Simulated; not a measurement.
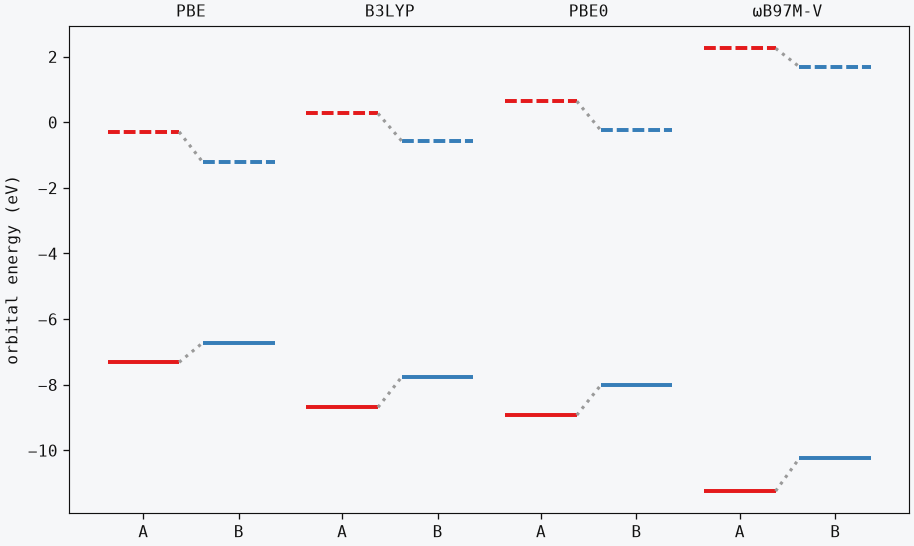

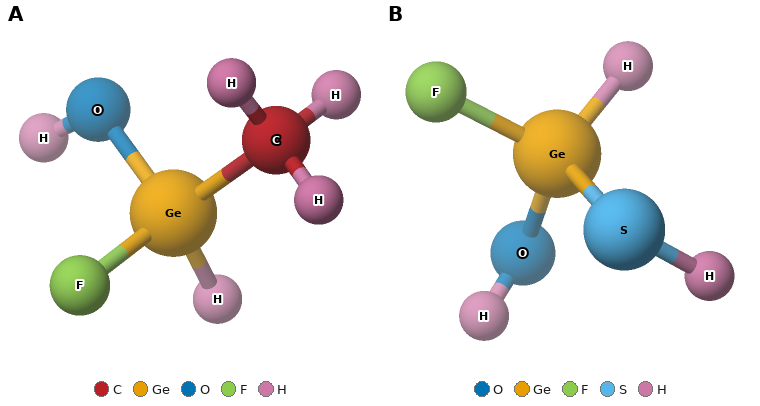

One change: A, CH₅FGeO (SMILES [CH3][Ge@H]([OH])[F]), becomes B, GeH₃SOF (SMILES [OH][Ge@@H]([F])[SH]). CH₃ on Ge is replaced by SH. HOMO (solid) and LUMO (dashed) computed in def2-TZVPP at PBE0-D4/def2-TZVP geometries, both minima by their frequencies, gas phase. Empty levels above zero depend strongly on the basis.

### What does the change do to HOMO and LUMO?

PBE: the HOMO rises by 0.60 eV, the LUMO falls by 0.93 eV, and the separation goes from 7.02 to 5.49 eV. B3LYP: the HOMO rises by 0.93 eV, the LUMO falls by 0.84 eV, and the separation goes from 8.96 to 7.18 eV. PBE0: the HOMO rises by 0.91 eV, the LUMO falls by 0.89 eV, and the separation goes from 9.57 to 7.77 eV. ωB97M-V: the HOMO rises by 1.01 eV, the LUMO falls by 0.57 eV, and the separation goes from 13.49 to 11.92 eV.

### Do the functionals agree on the effect?

They agree on the direction for both levels; the HOMO shift lies between 0.60 and 1.01 eV and the LUMO shift between −0.93 and −0.57 eV, while the separations themselves differ by up to 6.5 eV between functionals.
